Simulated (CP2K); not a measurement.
# The C K edge of methanethiol in the gas phase

The C K edge of one free molecule of methanethiol (CH₄S), computed by linear-response time-dependent DFT in CP2K (PBE with 45 % exact exchange, aug-cc-pVTZ basis) at a relaxed geometry; the core level is corrected by the GW2X method. Each line is drawn as a Gaussian of 0.4 eV full width. The dashed line marks the ionisation threshold.

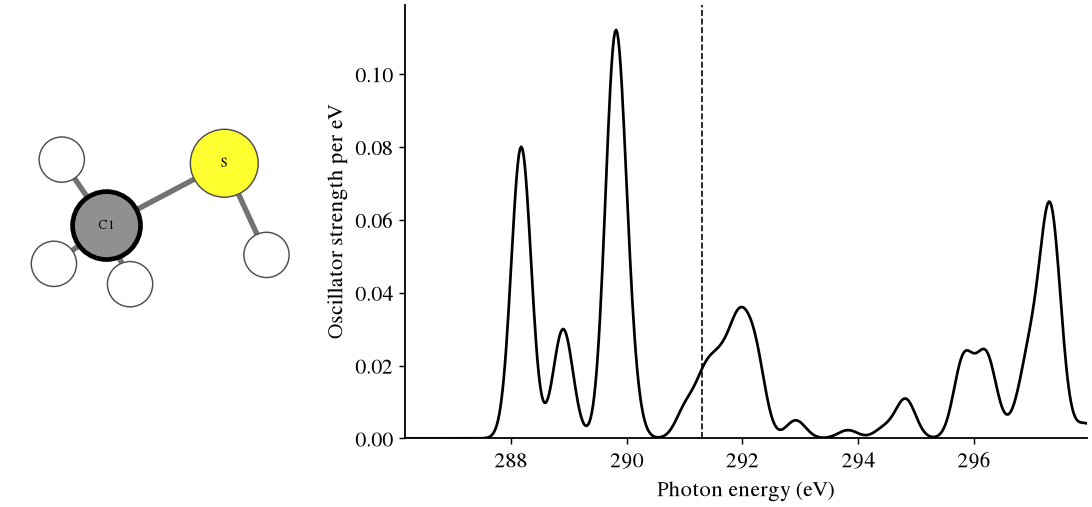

The first maximum lies at 288.2 eV, 3.1 eV below the threshold at 291.3 eV. C 1s lines computed in this way lie anywhere from about right to 2.5 eV too high, depending on the molecule; vibrations are left out. Lines above the threshold stand for a continuum and depend on the basis set.

The run (CP2K, core-level spectrum, PBEh(45%), all-electron, CH4S, 6 atoms, basis aug-cc-pVTZ) took 25 s on 2 threads of Arm Neoverse V1, shared host.
